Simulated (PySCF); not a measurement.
Geometry relaxation, with input and output: CHBFO (charge +1) (part 1 of 2)

System: CHBFO, charge +1.
Method: HF/3-21G, RHF, COSMO solvent aniline (PySCF 2.14.0).

The atoms were displaced at random from an optimised geometry. Figures and captions count atoms from 1; the log counts them from 0 in places.

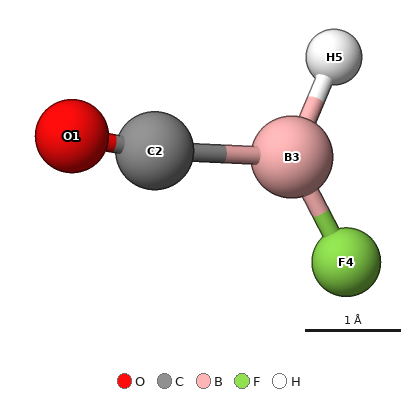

*The structure as given in the input (ball-and-stick view, seen at a tilt; atoms are numbered from 1 in the order of the input).*

Bond lengths as drawn: B–C 1.64 Å, B–F 1.27 Å, B–H 1.27 Å and C–O 0.98 Å.

### Input file (run.py)
```python
from pyscf import gto, solvent
from pyscf.geomopt.geometric_solver import kernel as optimise

mol = gto.Mole()
mol.atom = [
    ('O', (0.442050, -1.163699, 1.609610)),
    ('C', (0.175021, -0.659525, 0.813403)),
    ('B', (-0.114445, 0.301823, -0.478757)),
    ('F', (-1.223908, 0.269107, -1.094095)),
    ('H', (0.701361, 1.235882, -0.732901)),
]
mol.basis = '3-21g'
mol.max_memory = 1860
mol.verbose = 3
mol.charge = 1
mol.build()

mf = mol.RHF()
mf = mf.PCM()
mf.with_solvent.method = 'COSMO'
mf.with_solvent.eps = 6.8882
converged, mol_eq = optimise(mf, maxsteps=100)
print('converged:', converged)
print(mol_eq.tostring())

mf.reset(mol_eq)
mol = mol_eq
mf.kernel()
energy = mf.e_tot
print('E(%s) = %.9f' % ('HF', energy))
```

Launch command:
```bash
OMP_NUM_THREADS=1 python run.py
```

### Log
```
#|     Arguments passed to driver run_optimizer():      |#
customengine              <pyscf.geomopt.geometric_solver.PySCFEngine object>
maxiter                   100
----------------------------------------------------------
Custom engine selected.
Bonds will be generated from interatomic distances less than 1.20 times sum of covalent radii
15 internal coordinates being used (instead of 15 Cartesians)
Internal coordinate system (atoms numbered from 1):
Distance 1-2
Distance 2-3
Distance 3-4
Distance 3-5
Angle 2-3-5
Angle 4-3-5
LinearAngleX 1-2-3
LinearAngleY 1-2-3
Out-of-Plane 3-2-4-5
Translation-X 1-5
Translation-Y 1-5
Translation-Z 1-5
Rotation-A 1-5
Rotation-B 1-5
Rotation-C 1-5
<class 'geometric.internal.Distance'> : 4
<class 'geometric.internal.Angle'> : 2
<class 'geometric.internal.LinearAngle'> : 2
<class 'geometric.internal.OutOfPlane'> : 1
<class 'geometric.internal.TranslationX'> : 1
<class 'geometric.internal.TranslationY'> : 1
<class 'geometric.internal.TranslationZ'> : 1
<class 'geometric.internal.RotationA'> : 1
<class 'geometric.internal.RotationB'> : 1
<class 'geometric.internal.RotationC'> : 1
> ===== Optimization Info: ====
> Job type: Energy minimization
> Maximum number of optimization cycles: 100
> Initial / maximum trust radius (Angstrom): 0.100 / 0.300
> Convergence Criteria:
> Will converge when all 5 criteria are reached:
>  |Delta-E| < 1.00e-06
>  RMS-Grad  < 3.00e-04
>  Max-Grad  < 4.50e-04
>  RMS-Disp  < 1.20e-03
>  Max-Disp  < 1.80e-03
> === End Optimization Info ===

Geometry optimization cycle 1
Cartesian coordinates (Angstrom)
 Atom        New coordinates             dX        dY        dZ
   O   0.442050  -1.163699   1.609610    0.000000  0.000000  0.000000
   C   0.175021  -0.659525   0.813403    0.000000  0.000000  0.000000
   B  -0.114445   0.301823  -0.478757    0.000000  0.000000  0.000000
   F  -1.223908   0.269107  -1.094095    0.000000  0.000000  0.000000
   H   0.701361   1.235882  -0.732901    0.000000  0.000000  0.000000

WARN: Mole.unit (angstrom) is changed to Bohr

WARN: PCM is an experimental feature. It is still in testing.
Features and APIs may be changed in the future.

converged SCF energy = -235.883713701393
--------------- PCMRHF_Scanner (+PCM) gradients ---------------
         x                y                z
0 O    -0.1591314507     0.3070187152    -0.4815682440
1 C     0.1576292680    -0.3020959147     0.4805362140
2 B    -0.0709047265    -0.0631954035    -0.0080722678
3 F     0.0538125312     0.0174673719     0.0234197380
4 H     0.0185943780     0.0408052311    -0.0143154402
----------------------------------------------
cycle 1: E = -235.883713701  dE = -235.884  norm(grad) = 0.844729
Step    0 : Gradient = 3.778e-01/5.929e-01 (rms/max) Energy = -235.8837137014
Hessian Eigenvalues: 4.50000e-02 5.00000e-02 5.00000e-02 ... 2.50000e-01 7.65600e-01 3.85790e+00

Geometry optimization cycle 2
Cartesian coordinates (Angstrom)
 Atom        New coordinates             dX        dY        dZ
   O   0.413063  -1.226539   1.603839   -0.028987 -0.062840 -0.005771
   C   0.160476  -0.608220   0.780859   -0.014545  0.051305 -0.032544
   B  -0.099325   0.447465  -0.452774    0.015120  0.145642  0.025983
   F  -1.225204   0.158869  -1.051576   -0.001296 -0.110238  0.042519
   H   0.731070   1.212013  -0.763088    0.029709 -0.023869 -0.030187

WARN: PCM is an experimental feature. It is still in testing.
Features and APIs may be changed in the future.

converged SCF energy = -235.948159692654
--------------- PCMRHF_Scanner (+PCM) gradients ---------------
         x                y                z
0 O    -0.0355954259     0.0988828093    -0.1252571340
1 C     0.0260398501    -0.0983555126     0.1118256187
2 B    -0.0034260721     0.0037671340     0.0134999666
3 F     0.0095100806    -0.0053673023     0.0064668303
4 H     0.0034715673     0.0010728716    -0.0065352816
----------------------------------------------
cycle 2: E = -235.948159693  dE = -0.064446  norm(grad) = 0.223643
Step    1 : Displace = 9.712e-02/1.486e-01 (rms/max) Trust = 1.000e-01 (=) Grad = 1.000e-01/1.635e-01 (rms/max) E (change) = -235.9481596927 (-6.445e-02) Quality = 1.095
Hessian Eigenvalues: 4.98592e-02 5.00000e-02 5.00000e-02 ... 2.50108e-01 7.60835e-01 2.63044e+00

Geometry optimization cycle 3
Cartesian coordinates (Angstrom)
 Atom        New coordinates             dX        dY        dZ
   O   0.448429  -1.201795   1.690306    0.035366  0.024745  0.086467
   C   0.210865  -0.617579   0.781036    0.050389 -0.009359  0.000178
   B  -0.066960   0.318343  -0.579629    0.032365 -0.129122 -0.126856
   F  -1.280506   0.294809  -1.107961   -0.055302  0.135941 -0.056385
   H   0.668251   1.189809  -0.666492   -0.062819 -0.022204  0.096596

WARN: PCM is an experimental feature. It is still in testing.
Features and APIs may be changed in the future.

converged SCF energy = -235.950174043021
--------------- PCMRHF_Scanner (+PCM) gradients ---------------
         x                y                z
0 O     0.0001716905    -0.0025863218     0.0003887537
1 C     0.0014418968     0.0115614744     0.0056098527
2 B     0.0311163102    -0.0214988405    -0.0128105212
3 F    -0.0152575011     0.0141883075    -0.0027356865
4 H    -0.0174723964    -0.0016646195     0.0095476013
----------------------------------------------
cycle 3: E = -235.950174043  dE = -0.00201435  norm(grad) = 0.0510825
Step    2 : Displace = 1.297e-01/1.820e-01 (rms/max) Trust = 1.414e-01 (+) Grad = 2.284e-02/3.993e-02 (rms/max) E (change) = -235.9501740430 (-2.014e-03) Quality = 0.119
Hessian Eigenvalues: 4.99998e-02 5.00000e-02 5.00000e-02 ... 2.90417e-01 7.73009e-01 2.04971e+00

Geometry optimization cycle 4
Cartesian coordinates (Angstrom)
 Atom        New coordinates             dX        dY        dZ
   O   0.482471  -1.228435   1.686295    0.034042 -0.026640 -0.004012
   C   0.207801  -0.614002   0.805195   -0.003065  0.003577  0.024159
   B  -0.134647   0.371669  -0.511515   -0.067687  0.053326  0.068115
   F  -1.271418   0.285360  -1.170058    0.009088 -0.009450 -0.062097
   H   0.695873   1.168996  -0.692657    0.027622 -0.020813 -0.026165

WARN: PCM is an experimental feature. It is still in testing.
Features and APIs may be changed in the future.

converged SCF energy = -235.954620338446
--------------- PCMRHF_Scanner (+PCM) gradients ---------------
         x                y                z
0 O     0.0000901791    -0.0056050967     0.0064451898
1 C     0.0089724206     0.0094954706    -0.0017529821
2 B    -0.0007686957    -0.0172104831     0.0060033659
3 F    -0.0064364029     0.0105628886    -0.0112061140
4 H    -0.0018575011     0.0027572205     0.0005105403
----------------------------------------------
cycle 4: E = -235.954620338  dE = -0.0044463  norm(grad) = 0.0294861
Step    3 : Displace = 6.392e-02/1.088e-01 (rms/max) Trust = 6.485e-02 (-) Grad = 1.319e-02/1.824e-02 (rms/max) E (change) = -235.9546203384 (-4.446e-03) Quality = 0.771
Hessian Eigenvalues: 4.99998e-02 5.00000e-02 5.00000e-02 ... 3.98173e-01 7.48163e-01 2.05169e+00

Geometry optimization cycle 5
Cartesian coordinates (Angstrom)
 Atom        New coordinates             dX        dY        dZ
   O   0.422670  -1.248046   1.647269   -0.059801 -0.019612 -0.039025
   C   0.177496  -0.605959   0.785323   -0.030305  0.008043 -0.019873
   B  -0.104545   0.434736  -0.497917    0.030102  0.063067  0.013597
   F  -1.249341   0.180183  -1.067876    0.022078 -0.105176  0.102182
   H   0.733799   1.222674  -0.749538    0.037926  0.053678 -0.056881

WARN: PCM is an experimental feature. It is still in testing.
Features and APIs may be changed in the future.

converged SCF energy = -235.956590125701
--------------- PCMRHF_Scanner (+PCM) gradients ---------------
         x                y                z
0 O    -0.0014277081     0.0080787564    -0.0084250823
1 C    -0.0031495897    -0.0083225219     0.0037819992
2 B    -0.0092033500    -0.0029768344     0.0013037297
3 F     0.0071930894    -0.0022384834     0.0061495591
4 H     0.0065875584     0.0054590834    -0.0028102058
----------------------------------------------
cycle 5: E = -235.956590126  dE = -0.00196979  norm(grad) = 0.022421
Step    4 : Displace = 9.108e-02/1.482e-01 (rms/max) Trust = 9.171e-02 (+) Grad = 1.003e-02/1.176e-02 (rms/max) E (change) = -235.9565901257 (-1.970e-03) Quality = 0.390
Hessian Eigenvalues: 4.99999e-02 5.00000e-02 5.00000e-02 ... 4.63002e-01 7.62977e-01 2.07048e+00

Geometry optimization cycle 6
Cartesian coordinates (Angstrom)
 Atom        New coordinates             dX        dY        dZ
   O   0.440814  -1.245585   1.659553    0.018145  0.002462  0.012284
   C   0.189761  -0.605637   0.793482    0.012265  0.000322  0.008160
   B  -0.110516   0.421220  -0.505272   -0.005971 -0.013516 -0.007355
   F  -1.257969   0.212553  -1.100408   -0.008628  0.032370 -0.032532
   H   0.717989   1.201037  -0.730096   -0.015810 -0.021638  0.019443

WARN: PCM is an experimental feature. It is still in testing.
Features and APIs may be changed in the future.

converged SCF energy = -235.957139473674
--------------- PCMRHF_Scanner (+PCM) gradients ---------------
         x                y                z
0 O    -0.0002288792     0.0011038514    -0.0008332150
1 C     0.0003857471    -0.0007051778     0.0004004196
2 B     0.0013305145    -0.0000988686     0.0006733778
3 F    -0.0000293673     0.0006318480    -0.0004654374
4 H    -0.0014580151    -0.0009316531     0.0002248549
----------------------------------------------
cycle 6: E = -235.957139474  dE = -0.000549348  norm(grad) = 0.00294382
Step    5 : Displace = 2.916e-02/4.663e-02 (rms/max) Trust = 9.171e-02 (=) Grad = 1.317e-03/1.745e-03 (rms/max) E (change) = -235.9571394737 (-5.493e-04) Quality = 0.885
Hessian Eigenvalues: 4.99969e-02 5.00000e-02 5.00000e-02 ... 4.93211e-01 7.59251e-01 2.04231e+00

Geometry optimization cycle 7
Cartesian coordinates (Angstrom)
 Atom        New coordinates             dX        dY        dZ
   O   0.438383  -1.249146   1.658382   -0.002432 -0.003562 -0.001171
   C   0.189345  -0.604783   0.794336   -0.000415  0.000854  0.000854
   B  -0.110398   0.424298  -0.505427    0.000118  0.003078 -0.000154
   F  -1.258439   0.208347  -1.097076   -0.000470 -0.004207  0.003332
   H   0.721188   1.204873  -0.732956    0.003200  0.003837 -0.002860

WARN: PCM is an experimental feature. It is still in testing.
Features and APIs may be changed in the future.

converged SCF energy = -235.957156664073
--------------- PCMRHF_Scanner (+PCM) gradients ---------------
         x                y                z
0 O     0.0001135898     0.0001264419     0.0002589288
1 C    -0.0001751130    -0.0000439818    -0.0005280788
2 B     0.0001557255    -0.0004208474     0.0006412911
3 F    -0.0002350340     0.0000755596    -0.0002485969
4 H     0.0001408317     0.0002628277    -0.0001235442
```

Time and hardware: the PySCF run behind this (5 atoms in its input) took 92 s of wall time on one thread of AMD EPYC (Zen 3). The host was shared, so the time is rough.
